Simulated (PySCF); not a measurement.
**Saddle-point search of GeH₂O₂ (part 1 of 5)**

GeH₂O₂, computed with HSE12/6-31G, RKS (PySCF 2.14.0).

Figures and captions count atoms from 1; the log counts them from 0 in places.

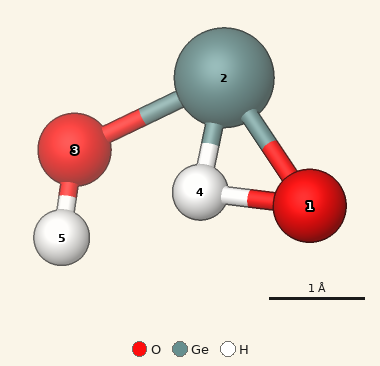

Fig. 1: The starting structure (ball-and-stick view, seen at a tilt; atoms are numbered from 1 in the order of the input). Sticks mark near contacts. Bond lengths as drawn: Ge–H 1.26 Å, Ge–O 1.79 Å and H–O 0.96 to 1.26 Å.

## The input (job.py)
```python
# [OH][Ge][OH]
from pyscf import gto, dft
from pyscf.geomopt.geometric_solver import kernel as optimise

system = gto.M(
    atom='''
O     -1.341000    -0.099500    -0.377400
Ge    -0.316400    -0.895800     0.855300
O      1.281900    -0.142300     0.570200
H     -0.128874    -0.029801    -0.040513
H      1.366400     0.513200    -0.127900
''',
    basis='6-31g',
    charge=0,
    max_memory=1860,
    verbose=3,
)

mf = dft.RKS(system, xc='hse12')
mf = mf.density_fit()
converged, mol_eq = optimise(mf, maxsteps=60, transition=True, hessian=True)
print('converged:', converged)
print(mol_eq.tostring())

mf.reset(mol_eq)
system = mol_eq
mf.kernel()
energy = mf.e_tot
print('Final energy', energy)
```

Run on 1 thread of Intel Xeon @ 2.50GHz (Skylake/Cascade Lake), 189 GiB of memory available, shared host.

Launch command:
```bash
OMP_NUM_THREADS=1 python job.py
```

## The program's output
```
converged SCF energy = -2227.51504169225

#|     Arguments passed to driver run_optimizer():      |#
customengine              <pyscf.geomopt.geometric_solver.PySCFEngine object>
maxiter                   60
transition                True
----------------------------------------------------------
 Transition state optimization requested.
Custom engine selected.
Requested bond order-based connectivity but it is not available in the current engine
Bonds will be generated from interatomic distances less than 1.20 times sum of covalent radii
15 internal coordinates being used (instead of 15 Cartesians)
Internal coordinate system (atoms numbered from 1):
Distance 1-2
Distance 2-3
Distance 2-4
Distance 3-5
Angle 1-2-3
Angle 1-2-4
Angle 3-2-4
Angle 2-3-5
Dihedral 1-2-3-5
Dihedral 4-2-3-5
Translation-X 1-5
Translation-Y 1-5
Translation-Z 1-5
Rotation-A 1-5
Rotation-B 1-5
Rotation-C 1-5
<class 'geometric.internal.Distance'> : 4
<class 'geometric.internal.Angle'> : 4
<class 'geometric.internal.Dihedral'> : 2
<class 'geometric.internal.TranslationX'> : 1
<class 'geometric.internal.TranslationY'> : 1
<class 'geometric.internal.TranslationZ'> : 1
<class 'geometric.internal.RotationA'> : 1
<class 'geometric.internal.RotationB'> : 1
<class 'geometric.internal.RotationC'> : 1
> ===== Optimization Info: ====
> Job type: Transition state optimization
> Maximum number of optimization cycles: 60
> Initial / maximum trust radius (Angstrom): 0.010 / 0.030
> Convergence Criteria:
> Will converge when all 5 criteria are reached:
>  |Delta-E| < 1.00e-06
>  RMS-Grad  < 3.00e-04
>  Max-Grad  < 4.50e-04
>  RMS-Disp  < 1.20e-03
>  Max-Disp  < 1.80e-03
> === End Optimization Info ===

Geometry optimization cycle 1
Cartesian coordinates (Angstrom)
 Atom        New coordinates             dX        dY        dZ
   O  -1.341000  -0.099500  -0.377400    0.000000  0.000000  0.000000
  Ge  -0.316400  -0.895800   0.855300    0.000000  0.000000  0.000000
   O   1.281900  -0.142300   0.570200    0.000000  0.000000  0.000000
   H  -0.128874  -0.029801  -0.040513    0.000000  0.000000  0.000000
   H   1.366400   0.513200  -0.127900    0.000000  0.000000  0.000000

WARN: Mole.unit (angstrom) is changed to Bohr

converged SCF energy = -2227.51504169257
--------------- DFRKS_Scanner gradients ---------------
         x                y                z
0 O    -0.0579957514    -0.0137561736    -0.0045794518
1 Ge     0.0685843769     0.2089481914    -0.2080813280
2 O    -0.0278808443    -0.0132419468     0.0051224452
3 H     0.0402249095    -0.1662378492     0.1980454665
4 H    -0.0228540988    -0.0156693531     0.0094809513
----------------------------------------------
cycle 1: E = -2227.51504169  dE = -2227.52  norm(grad) = 0.406874
>> Using Hessian data provided via params...
>> Initial Cartesian Hessian Eigenvalues
Hessian Eigenvalues:  -1.378e-01 -1.308e-01 -8.269e-03 -2.817e-03  6.913e-03  2.485e-02  3.424e-02
 3.964e-02  9.088e-02  1.335e-01  2.196e-01  3.426e-01    .....    6.415e-01  1.122e+00  1.404e+00

== Summary of harmonic free energy analysis ==
Note: Rotational symmetry is set to 1 regardless of true symmetry
3 Imaginary Frequencies (cm^-1): 1552.249i 1491.430i 201.659i
Note: Free energy does not include contribution from imaginary mode(s)

Free energy contributions calculated at @ 300.00 K:
Zero-point vibrational energy:                                   14.7971 kcal/mol
H   (Trans + Rot + Vib = Tot):   1.4904 +   0.8942 +   0.4119 =   2.7966 kcal/mol
S   (Trans + Rot + Vib = Tot):  39.9667 +  23.7069 +   2.0178 =  65.6914 cal/mol/K
TS  (Trans + Rot + Vib = Tot):  11.9900 +   7.1121 +   0.6054 =  19.7074 kcal/mol

Ground State Electronic Energy    : E0                        = -2227.51504169 au (  -1397786.7923 kcal/mol)
Free Energy Correction (Harmonic) : ZPVE + [H-TS]_T,R,V       =    -0.00336856 au (        -2.1138 kcal/mol)
Gibbs Free Energy (Harmonic)      : E0 + ZPVE + [H-TS]_T,R,V  = -2227.51841025 au (  -1397788.9061 kcal/mol)

Step    0 : Gradient = 1.820e-01/3.028e-01 (rms/max) Energy = -2227.5150416926
Hessian Eigenvalues:  -2.088e-02 -6.958e-03  4.252e-03  1.065e-02  1.367e-02  8.053e-02  1.040e-01
 1.217e-01  2.631e-01  3.552e-01  4.641e-01  5.424e-01    .....    5.998e-01  6.149e-01  7.525e-01

Geometry optimization cycle 2
Cartesian coordinates (Angstrom)
 Atom        New coordinates             dX        dY        dZ
   O  -1.338383  -0.105105  -0.370239    0.002617 -0.005605  0.007161
  Ge  -0.317385  -0.899624   0.859209   -0.000985 -0.003824  0.003909
   O   1.285800  -0.137680   0.566501    0.003900  0.004620 -0.003699
   H  -0.111711  -0.025254  -0.039561    0.017163  0.004547  0.000952
   H   1.380631   0.519768  -0.130214    0.014231  0.006568 -0.002314
converged SCF energy = -2227.51931785424
--------------- DFRKS_Scanner gradients ---------------
         x                y                z
0 O    -0.0573436313    -0.0143698697    -0.0036782312
1 Ge     0.0672340381     0.2012088331    -0.1999462212
2 O    -0.0250703284    -0.0129709897     0.0057917770
3 H     0.0376086638    -0.1592991612     0.1894361537
4 H    -0.0223438295    -0.0145266640     0.0083890014
----------------------------------------------
cycle 2: E = -2227.51931785  dE = -0.00427616  norm(grad) = 0.390871
Step    1 : Displace = 9.130e-03/1.160e-02 (rms/max) Trust = 1.000e-02 (=) Grad = 1.748e-01/2.915e-01 (rms/max) E (change) = -2227.5193178542 (-4.276e-03) Quality = 0.995
Hessian Eigenvalues:  -2.826e-02 -6.957e-03  4.252e-03  1.085e-02  1.367e-02  8.052e-02  1.042e-01
 1.319e-01  2.597e-01  3.638e-01  4.437e-01  5.417e-01    .....    5.733e-01  5.998e-01  7.526e-01

Geometry optimization cycle 3
Cartesian coordinates (Angstrom)
 Atom        New coordinates             dX        dY        dZ
   O  -1.336140  -0.118517  -0.354554    0.002243 -0.013413  0.015685
  Ge  -0.319665  -0.909647   0.869555   -0.002280 -0.010023  0.010346
   O   1.289554  -0.132267   0.561754    0.003754  0.005413 -0.004746
   H  -0.087395  -0.022661  -0.034009    0.024316  0.002593  0.005552
   H   1.398722   0.527861  -0.133009    0.018091  0.008093 -0.002795
converged SCF energy = -2227.52559893628
--------------- DFRKS_Scanner gradients ---------------
         x                y                z
0 O    -0.0558303783    -0.0151494820    -0.0022987366
1 Ge     0.0648494862     0.1897060455    -0.1880066982
2 O    -0.0208431485    -0.0126993282     0.0069506449
3 H     0.0335190131    -0.1489387603     0.1765327851
4 H    -0.0216007061    -0.0128761172     0.0068163616
----------------------------------------------
cycle 3: E = -2227.52559894  dE = -0.00628108  norm(grad) = 0.366995
Step    2 : Displace = 1.414e-02/1.845e-02 (rms/max) Trust = 1.414e-02 (+) Grad = 1.641e-01/2.748e-01 (rms/max) E (change) = -2227.5255989363 (-6.281e-03) Quality = 0.991
Hessian Eigenvalues:  -4.542e-02 -6.957e-03  4.252e-03  1.091e-02  1.367e-02  8.053e-02  1.042e-01
 1.375e-01  2.598e-01  3.683e-01  4.135e-01  5.275e-01    .....    5.706e-01  5.998e-01  7.526e-01

Geometry optimization cycle 4
Cartesian coordinates (Angstrom)
 Atom        New coordinates             dX        dY        dZ
   O  -1.334326  -0.141438  -0.328441    0.001814 -0.022921  0.026113
  Ge  -0.323667  -0.928148   0.888725   -0.004002 -0.018501  0.019169
   O   1.291984  -0.126440   0.556051    0.002431  0.005827 -0.005704
   H  -0.055279  -0.023278  -0.022220    0.032116 -0.000617  0.011789
   H   1.420207   0.537087  -0.135926    0.021485  0.009226 -0.002917
converged SCF energy = -2227.53418174084
--------------- DFRKS_Scanner gradients ---------------
         x                y                z
0 O    -0.0530246324    -0.0157425247    -0.0006803999
1 Ge     0.0615577889     0.1739996886    -0.1717254928
2 O    -0.0151537594    -0.0126813526     0.0089019909
3 H     0.0274450783    -0.1348118144     0.1587749987
4 H    -0.0207143498    -0.0107133269     0.0047258021
----------------------------------------------
cycle 4: E = -2227.53418174  dE = -0.0085828  norm(grad) = 0.334347
Step    3 : Displace = 2.000e-02/2.653e-02 (rms/max) Trust = 2.000e-02 (+) Grad = 1.495e-01/2.521e-01 (rms/max) E (change) = -2227.5341817408 (-8.583e-03) Quality = 0.985
Hessian Eigenvalues:  -6.976e-02 -6.957e-03  4.252e-03  1.092e-02  1.367e-02  8.053e-02  1.043e-01
 1.397e-01  2.614e-01  3.695e-01  3.873e-01  5.174e-01    .....    5.715e-01  5.998e-01  7.527e-01

Geometry optimization cycle 5
Cartesian coordinates (Angstrom)
 Atom        New coordinates             dX        dY        dZ
   O  -1.331500  -0.175804  -0.289330    0.002826 -0.034366  0.039110
  Ge  -0.330327  -0.958583   0.920229   -0.006660 -0.030436  0.031504
   O   1.290853  -0.119747   0.548050   -0.001131  0.006693 -0.008001
   H  -0.011831  -0.028214  -0.001740    0.043447 -0.004936  0.020480
   H   1.445063   0.547919  -0.139572    0.024856  0.010832 -0.003646
converged SCF energy = -2227.54589134969
--------------- DFRKS_Scanner gradients ---------------
         x                y                z
0 O    -0.0480608646    -0.0154682437     0.0007153495
1 Ge     0.0579050505     0.1532525830    -0.1499850252
2 O    -0.0076755253    -0.0133960624     0.0122675144
3 H     0.0178324415    -0.1163351929     0.1349867325
4 H    -0.0198928595    -0.0079978183     0.0020029112
----------------------------------------------
cycle 5: E = -2227.54589135  dE = -0.0117096  norm(grad) = 0.291222
Step    4 : Displace = 2.828e-02/3.802e-02 (rms/max) Trust = 2.828e-02 (+) Grad = 1.302e-01/2.221e-01 (rms/max) E (change) = -2227.5458913497 (-1.171e-02) Quality = 0.970
Hessian Eigenvalues:  -1.035e-01 -6.957e-03  4.252e-03  1.090e-02  1.367e-02  8.053e-02  1.044e-01
 1.403e-01  2.630e-01  3.624e-01  3.764e-01  5.077e-01    .....    5.707e-01  5.998e-01  7.525e-01

Geometry optimization cycle 6
Cartesian coordinates (Angstrom)
 Atom        New coordinates             dX        dY        dZ
   O  -1.326824  -0.207066  -0.253108    0.004676 -0.031263  0.036223
  Ge  -0.338186  -0.990003   0.952404   -0.007859 -0.031420  0.032175
   O   1.284640  -0.114202   0.539750   -0.006214  0.005545 -0.008300
   H   0.028471  -0.033987   0.018563    0.040303 -0.005773  0.020302
   H   1.463444   0.556776  -0.143090    0.018381  0.008857 -0.003518
converged SCF energy = -2227.55743682521
--------------- DFRKS_Scanner gradients ---------------
         x                y                z
0 O    -0.0426388888    -0.0140183101     0.0009648335
1 Ge     0.0555469043     0.1346421839    -0.1301684577
2 O    -0.0010811788    -0.0148515543     0.0161616180
3 H     0.0079077903    -0.1000192633     0.1134949256
4 H    -0.0196497481    -0.0056904546    -0.0004695338
----------------------------------------------
cycle 6: E = -2227.55743683  dE = -0.0115455  norm(grad) = 0.253027
Step    5 : Displace = 2.712e-02/3.679e-02 (rms/max) Trust = 3.000e-02 (+) Grad = 1.132e-01/1.953e-01 (rms/max) E (change) = -2227.5574368252 (-1.155e-02) Quality = 0.968
Hessian Eigenvalues:  -1.370e-01 -6.957e-03  4.252e-03  1.089e-02  1.367e-02  8.052e-02  1.044e-01
 1.398e-01  2.644e-01  3.478e-01  3.766e-01  4.960e-01    .....    5.668e-01  5.998e-01  7.512e-01

Geometry optimization cycle 7
Cartesian coordinates (Angstrom)
 Atom        New coordinates             dX        dY        dZ
   O  -1.317885  -0.235923  -0.218115    0.008939 -0.028857  0.034993
  Ge  -0.348702  -1.024102   0.986626   -0.010516 -0.034099  0.034222
   O   1.272062  -0.108722   0.529247   -0.012578  0.005480 -0.010503
   H   0.069220  -0.038504   0.037645    0.040748 -0.004517  0.019082
   H   1.478707   0.565016  -0.147066    0.015263  0.008240 -0.003976
converged SCF energy = -2227.57076673321
--------------- DFRKS_Scanner gradients ---------------
         x                y                z
0 O    -0.0361934195    -0.0115945234     0.0004824492
1 Ge     0.0533981675     0.1162236616    -0.1104919948
2 O     0.0051035746    -0.0169503836     0.0206027435
3 H    -0.0023624649    -0.0841406980     0.0923688255
4 H    -0.0199035882    -0.0034856165    -0.0029964745
----------------------------------------------
cycle 7: E = -2227.57076673  dE = -0.0133299  norm(grad) = 0.216298
Step    6 : Displace = 2.909e-02/3.969e-02 (rms/max) Trust = 3.000e-02 (=) Grad = 9.673e-02/1.690e-01 (rms/max) E (change) = -2227.5707667332 (-1.333e-02) Quality = 0.970
Hessian Eigenvalues:  -1.579e-01 -6.957e-03  4.252e-03  1.089e-02  1.367e-02  8.053e-02  1.038e-01
 1.390e-01  2.656e-01  3.285e-01  3.772e-01  4.822e-01    .....    5.616e-01  5.998e-01  7.489e-01

Geometry optimization cycle 8
Cartesian coordinates (Angstrom)
 Atom        New coordinates             dX        dY        dZ
   O  -1.302117  -0.257648  -0.188698    0.015767 -0.021724  0.029417
  Ge  -0.360895  -1.056996   1.018933   -0.012193 -0.032894  0.032307
   O   1.254004  -0.103337   0.517058   -0.018058  0.005386 -0.012189
   H   0.100290  -0.037642   0.047464    0.031070  0.000862  0.009819
   H   1.492361   0.572018  -0.150124    0.013654  0.007002 -0.003057
converged SCF energy = -2227.58572796146
--------------- DFRKS_Scanner gradients ---------------
         x                y                z
0 O    -0.0293038310    -0.0092890434     0.0002805786
1 Ge     0.0486761616     0.0990950765    -0.0931234580
2 O     0.0096381737    -0.0186129312     0.0239949771
3 H    -0.0088377708    -0.0697852481     0.0742329106
4 H    -0.0201876899    -0.0013728449    -0.0054321931
----------------------------------------------
cycle 8: E = -2227.58572796  dE = -0.0149612  norm(grad) = 0.183627
Step    7 : Displace = 2.797e-02/3.934e-02 (rms/max) Trust = 3.000e-02 (=) Grad = 8.212e-02/1.444e-01 (rms/max) E (change) = -2227.5857279615 (-1.496e-02) Quality = 0.976
Hessian Eigenvalues:  -1.514e-01 -6.957e-03  4.252e-03  1.089e-02  1.367e-02  8.053e-02  9.825e-02
 1.398e-01  2.623e-01  2.855e-01  3.726e-01  4.738e-01    .....    5.596e-01  5.998e-01  7.479e-01

Geometry optimization cycle 9
Cartesian coordinates (Angstrom)
 Atom        New coordinates             dX        dY        dZ
   O  -1.272229  -0.269043  -0.165917    0.029889 -0.011395  0.022781
  Ge  -0.372096  -1.088012   1.049504   -0.011201 -0.031016  0.030571
   O   1.231651  -0.097713   0.503104   -0.022354  0.005624 -0.013954
   H   0.100727  -0.024438   0.033166    0.000437  0.013204 -0.014298
   H   1.510860   0.577082  -0.149374    0.018498  0.005065  0.000750
converged SCF energy = -2227.60341323689
--------------- DFRKS_Scanner gradients ---------------
         x                y                z
0 O    -0.0228627557    -0.0089999880     0.0021643977
1 Ge     0.0352665488     0.0815534570    -0.0782769056
2 O     0.0125520483    -0.0172730845     0.0234934593
3 H    -0.0058121863    -0.0562014596     0.0602150023
4 H    -0.0192017651     0.0009576350    -0.0076682563
----------------------------------------------
cycle 9: E = -2227.60341324  dE = -0.0176853  norm(grad) = 0.151277
Step    8 : Displace = 3.025e-02/3.978e-02 (rms/max) Trust = 3.000e-02 (=) Grad = 6.765e-02/1.184e-01 (rms/max) E (change) = -2227.6034132369 (-1.769e-02) Quality = 0.968
Hessian Eigenvalues:  -1.475e-01 -6.957e-03  4.252e-03  1.080e-02  1.367e-02  7.405e-02  8.053e-02
 1.452e-01  2.099e-01  2.756e-01  3.701e-01  4.737e-01    .....    5.595e-01  5.998e-01  7.476e-01

Geometry optimization cycle 10
Cartesian coordinates (Angstrom)
 Atom        New coordinates             dX        dY        dZ
   O  -1.271405  -0.295348  -0.136503    0.000824 -0.026305  0.029414
  Ge  -0.384299  -1.118339   1.078970   -0.012203 -0.030328  0.029466
   O   1.211717  -0.091485   0.489350   -0.019933  0.006228 -0.013754
   H   0.143141  -0.027709   0.051427    0.042414 -0.003271  0.018261
   H   1.528176   0.581669  -0.148483    0.017317  0.004587  0.000891
converged SCF energy = -2227.61302098361
--------------- DFRKS_Scanner gradients ---------------
         x                y                z
0 O    -0.0158948260    -0.0043831780    -0.0005638710
1 Ge     0.0381500158     0.0718279293    -0.0665102524
2 O     0.0129243901    -0.0206413015     0.0273467975
3 H    -0.0147251336    -0.0489471847     0.0491236796
4 H    -0.0205172128     0.0021814819    -0.0094736729
----------------------------------------------
cycle 10: E = -2227.61302098  dE = -0.00960775  norm(grad) = 0.13488
Step    9 : Displace = 3.031e-02/3.991e-02 (rms/max) Trust = 3.000e-02 (=) Grad = 6.032e-02/1.051e-01 (rms/max) E (change) = -2227.6130209836 (-9.608e-03) Quality = 0.953
Hessian Eigenvalues:  -2.161e-01 -6.957e-03  4.252e-03  1.085e-02  1.367e-02  7.814e-02  8.053e-02
 1.502e-01  2.114e-01  2.764e-01  3.689e-01  4.676e-01    .....    5.548e-01  5.998e-01  7.444e-01

Geometry optimization cycle 11
Cartesian coordinates (Angstrom)
 Atom        New coordinates             dX        dY        dZ
   O  -1.252683  -0.297146  -0.128205    0.018722 -0.001798  0.008298
  Ge  -0.386939  -1.131043   1.092171   -0.002640 -0.012704  0.013201
   O   1.201047  -0.087677   0.481436   -0.010670  0.003808 -0.007914
   H   0.109246  -0.007758   0.017833   -0.033895  0.019951 -0.033594
   H   1.551403   0.581492  -0.140304    0.023226 -0.000176  0.008179
converged SCF energy = -2227.62264724116
--------------- DFRKS_Scanner gradients ---------------
         x                y                z
0 O    -0.0147180525    -0.0067227031     0.0024299252
1 Ge     0.0242462944     0.0625282481    -0.0609686943
2 O     0.0172215421    -0.0167650978     0.0245054409
3 H    -0.0082928408    -0.0423396690     0.0440120056
4 H    -0.0185063322     0.0033594118    -0.0100813257
----------------------------------------------
cycle 11: E = -2227.62264724  dE = -0.00962626  norm(grad) = 0.11796
Step   10 : Displace = 2.894e-02/4.881e-02 (rms/max) Trust = 3.000e-02 (=) Grad = 5.275e-02/9.064e-02 (rms/max) E (change) = -2227.6226472412 (-9.626e-03) Quality = 0.968
Hessian Eigenvalues:  -2.355e-01 -6.957e-03  4.252e-03  1.082e-02  1.367e-02  5.895e-02  8.053e-02
 1.314e-01  2.055e-01  2.742e-01  3.625e-01  4.671e-01    .....    5.518e-01  5.998e-01  7.406e-01
```

Cost: the PySCF run behind this (5 atoms in its input) took 8 min on one thread of Intel Xeon at 2.5 GHz (Skylake/Cascade Lake). The machine was shared, so the time is rough.
